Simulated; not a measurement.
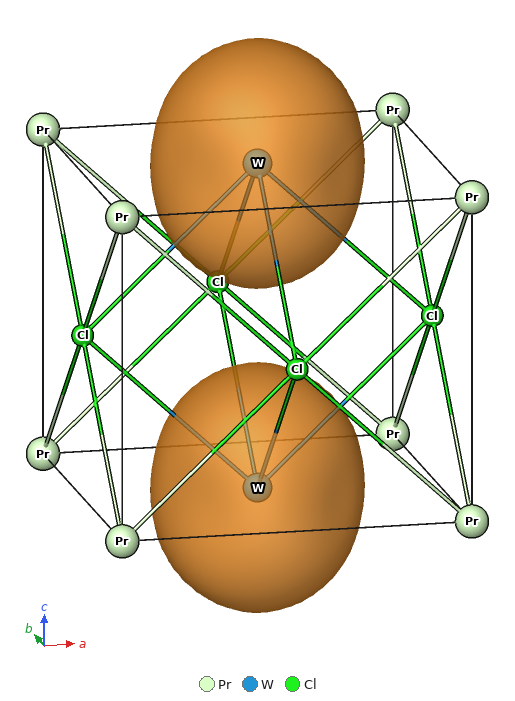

PrWCl2. Isosurfaces of the magnetisation density (up minus down) at +0.06 (orange) and −0.06 e/Å³ (purple), seen slightly off an axis. Sticks mark near contacts.

Space group P4/mmm; a structure generated by program, which may or may not match a known phase; no Hubbard U on the f states and no spin–orbit coupling; spin-polarised.

The calculation used DFT PBE, scalar-relativistic, plane waves, PAW; 4f electrons in the core of a trivalent norm-conserving potential.

In a pseudopotential calculation such maps are meaningful between the atoms, not at the nuclei.

```cif
data_structure
_symmetry_space_group_name_H-M 'P 1'
_symmetry_Int_Tables_number 1
_cell_length_a 4.5242
_cell_length_b 4.5242
_cell_length_c 4.2256
_cell_angle_alpha 90.000
_cell_angle_beta 90.000
_cell_angle_gamma 90.000
_cell_volume 86.49
loop_
_atom_site_label
_atom_site_type_symbol
_atom_site_fract_x
_atom_site_fract_y
_atom_site_fract_z
_atom_site_occupancy
Pr1 Pr 0.00000 0.00000 0.00000 1
W1 W 0.50000 0.50000 0.00000 1
Cl1 Cl 0.50000 0.00000 0.50000 1
Cl2 Cl 0.00000 0.50000 0.50000 1
```

Where is the spin, and how is it ordered?

Answer. The largest spin moments sit on W: +2.2 μB in one cell of 4 atoms, with smaller moments on other sites: Pr (up to −0.05 μB) and Cl (up to +0.06 μB): parallel main moments, as the calculation's own cell holds one site of this kind. The cell of the calculation (4 atoms) carries 2.8 μB of net spin moment. Only one sign reaches the isovalue.

The PBE cell relaxation behind this (4 atoms in its input) took 15 min of wall time on one thread of Intel Xeon at 2.5 GHz (Skylake/Cascade Lake), with a peak memory of 1.1 GiB. The command was `dft run input.yaml --threads 1 --pin off --max-ram 2560MiB --backend cpu --events-out ev --progress --plain --runs-dir out`. The host was shared with other jobs. The program was a development build.
